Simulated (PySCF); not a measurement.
## C4H9N: excited-state calculation

System: C4H9N (n-allylmethylamine), SMILES C=CCNC.
Method: TDDFT wB97X-D/def2-SVPD, vertical, IEF-PCM dichloromethane (non-equilibrium linear response), core orbitals frozen in the response (PySCF 2.14.0).

The geometry comes from this level: PBE0-D3(BJ)/def2-SVP. It belongs to a series of runs on one base structure; here: solvent dichloromethane.

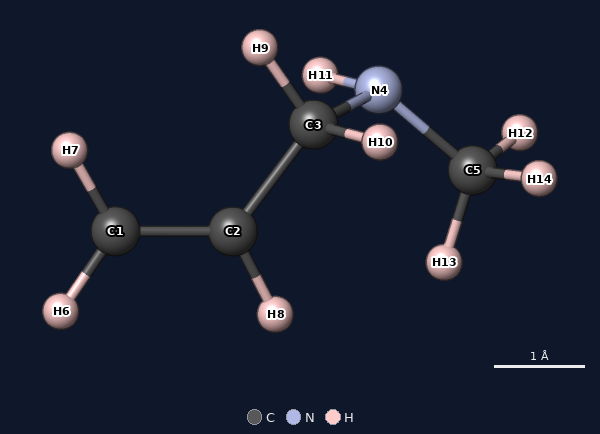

Fig. 1: The input geometry (ball-and-stick view, seen at a tilt; atoms are numbered from 1 in the order of the input).

**Key numbers**

| quantity | value |
| --- | --- |
| outcome | converged |
| total energy | −212.347540 hartree |
| HOMO | −8.29 eV |
| LUMO | 1.98 eV |
| dipole moment | 1.10 D |
| mean polarisability | 77.98 a.u. |
| lowest excitation | 5.89 eV |
| hardware | 1 CPU thread, shared host |
| wall time | 41 s |
| peak memory | 0.79 GiB |

**Input file**
```
{"job": {"kind": "uv", "xc": "wB97X-D", "basis": "def2-SVPD", "solvent": "dichloromethane", "nstates": 6, "ntriplets": 0}, "charge": 0, "multiplicity": 1}
C      2.358996     0.382865     0.057805
C      1.047501     0.562135     0.222490
C      0.170504    -0.291971     1.094981
N     -0.944949    -0.928583     0.423313
C     -2.006505    -0.050594    -0.001543
H      2.949453     1.026703    -0.599840
H      2.894580    -0.415765     0.583645
H      0.550769     1.374014    -0.324277
H      0.788917    -1.068930     1.576195
H     -0.242968     0.322388     1.916262
H     -0.603393    -1.483335    -0.357941
H     -2.825158    -0.641876    -0.440081
H     -1.725182     0.727027    -0.744021
H     -2.422470     0.474761     0.874325
```

The first line tells a small driver script what to run in PySCF; the rest is the geometry in Å.

Command:
```bash
OMP_NUM_THREADS=1 python <driver script> task.json out
```

**Log**
```
coarse grid: 10992 points
cycle   1  E = -212.2947356180  dE =  4.432e-01  |g| = 2.727e-01  |ddm| = 5.490e+00
cycle   2  E = -212.3088455403  dE = -1.411e-02  |g| = 1.894e-01  |ddm| = 1.671e+00
cycle   3  E = -212.3162790589  dE = -7.434e-03  |g| = 4.106e-02  |ddm| = 4.180e-01
cycle   4  E = -212.3166883518  dE = -4.093e-04  |g| = 1.422e-02  |ddm| = 2.730e-01
cycle   5  E = -212.3167483419  dE = -5.999e-05  |g| = 3.295e-03  |ddm| = 1.116e-01
cycle   6  E = -212.3167539707  dE = -5.629e-06  |g| = 9.024e-04  |ddm| = 6.776e-02
final grid: 104176 points
cycle   7  E = -212.3475359103  dE = -1.138e-04  |g| = 3.611e-03  |ddm| = 1.540e-01
cycle   8  E = -212.3475385783  dE = -2.668e-06  |g| = 2.677e-03  |ddm| = 2.983e-02
cycle   9  E = -212.3475401044  dE = -1.526e-06  |g| = 6.836e-04  |ddm| = 1.436e-02
cycle  10  E = -212.3475402641  dE = -1.597e-07  |g| = 1.207e-04  |ddm| = 7.913e-03
cycle  11  E = -212.3475402734  dE = -9.274e-09  |g| = 5.959e-05  |ddm| = 2.512e-03
cycle  12  E = -212.3475402755  dE = -2.104e-09  |g| = 1.531e-05  |ddm| = 1.166e-03
cycle  13  E = -212.3475402757  dE = -2.300e-10  |g| = 3.246e-06  |ddm| = 4.807e-04
```

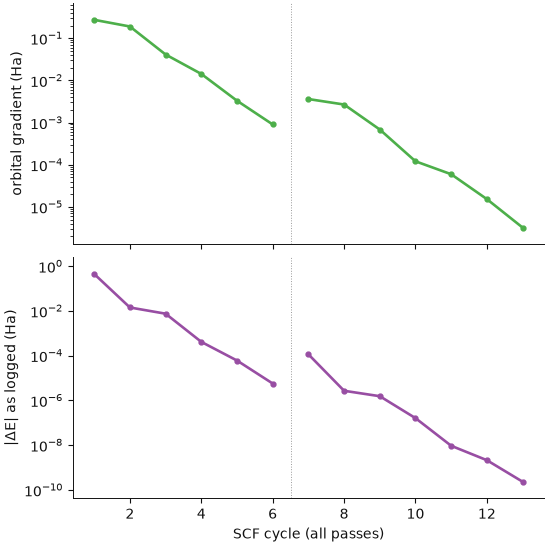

Fig. 2: Convergence of the self-consistent field: orbital gradient and size of the energy change against the SCF cycle. The dotted line marks the change from a coarse to the final integration grid. The first 6 cycles use a coarse grid, the final grid takes over at cycle 7, and the field converges after 13 cycles in all.

```
converged SCF energy = -212.3475402757

Static polarisability (au): isotropic 77.983, principal 65.645 71.581 96.724

Singlet excitations
state   eV       nm        f      main configurations
  1   5.8941    210.4   0.05687   H->L 0.94
  2   6.7201    184.5   0.00891   H->L+1 0.72, H->L+3 0.08
  3   7.3109    169.6   0.19836   H-1->L 0.47, H->L+2 0.29, H->L+3 0.10
  4   7.3642    168.4   0.34704   H-1->L 0.47, H->L+2 0.28, H->L+3 0.11
  5   7.6032    163.1   0.05196   H-1->L+1 0.38, H->L+3 0.30, H->L+2 0.12
  6   7.6421    162.2   0.02813   H->L+4 0.61, H->L+3 0.16, H->L+5 0.08
```

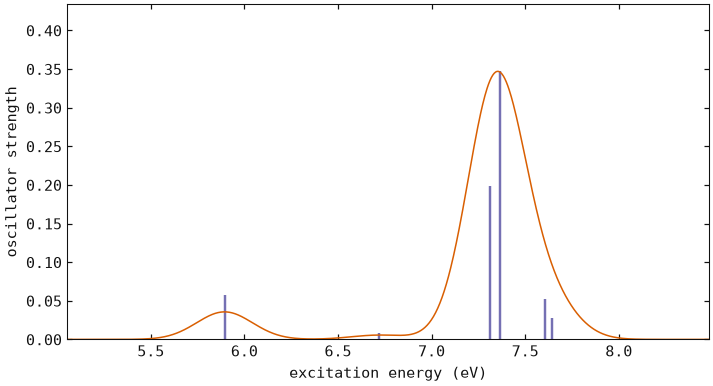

Fig. 3: Computed excitations as sticks (degenerate states added up, dark ones marked on the axis), with a Gaussian envelope of 0.35 eV full width at half maximum, scaled to the tallest. Of the 6 states the lowest lies at 5.89 eV (f = 0.057); the strongest line is at 7.36 eV, or 168 nm (f = 0.347).

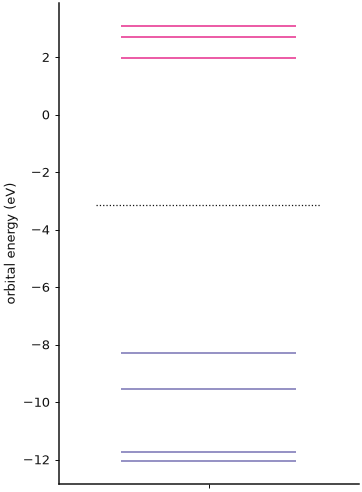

Fig. 4: Orbital energies near the frontier; the dotted line parts filled from empty levels, and levels within 0.02 eV of each other stand side by side. Highest filled −8.29 eV, lowest empty 1.98 eV, 10.27 eV apart.

Hardware used: one thread of Intel Xeon at 2.5 GHz. The machine was shared with other jobs.
